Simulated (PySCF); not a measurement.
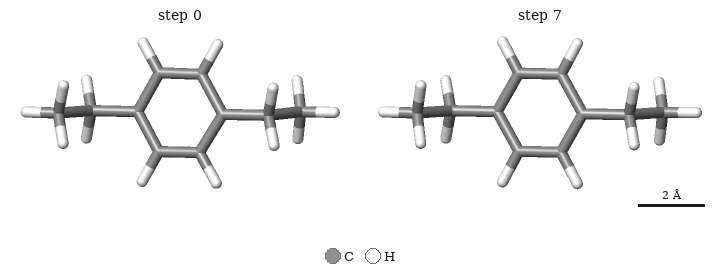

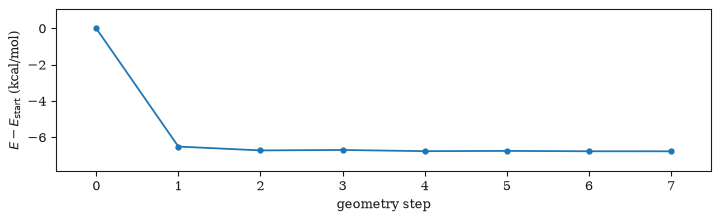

First and last geometry of a relaxation of C10H14, with the history of the run. The picture is a stick view, seen face on.

The start comes from GFN2-xTB. Its atoms were then displaced at random by about 0.01 Å.

The calculation used PBE0-D3(BJ)/def2-SVP geometry optimisation, gas phase (PySCF). 

### What do the curves and the structures tell?

It converged. The energy falls by 6.77 kcal/mol in 7 geometry steps. The atom that moves furthest after the best rigid fit is an H atom (0.089 Å). By element the largest moves are H 0.089 Å, C 0.075 Å. Among the contacts that change: C–H 1.049 → 1.101 Å, C–C 1.349 → 1.392 Å, C–H 1.070 → 1.094 Å, C–C 1.487 → 1.505 Å. Among the angles between lasting bonds that change: H–C–H 112.1° → 107.3°, C–C–H 115.7° → 119.3°, C–C–H 108.2° → 111.4°.

```tsv
step	E − E(0), kcal/mol
0	0.00
1	-6.51
2	-6.72
3	-6.70
4	-6.76
5	-6.75
6	-6.77
7	-6.77
```

Run time: the PBE0-D3(BJ)/def2-SVP geometry optimisation behind this (24 atoms in its input) took 3 min of wall time on one thread of Intel Xeon Platinum 8488C, with a peak memory of 0.91 GiB. The host was shared with other jobs.
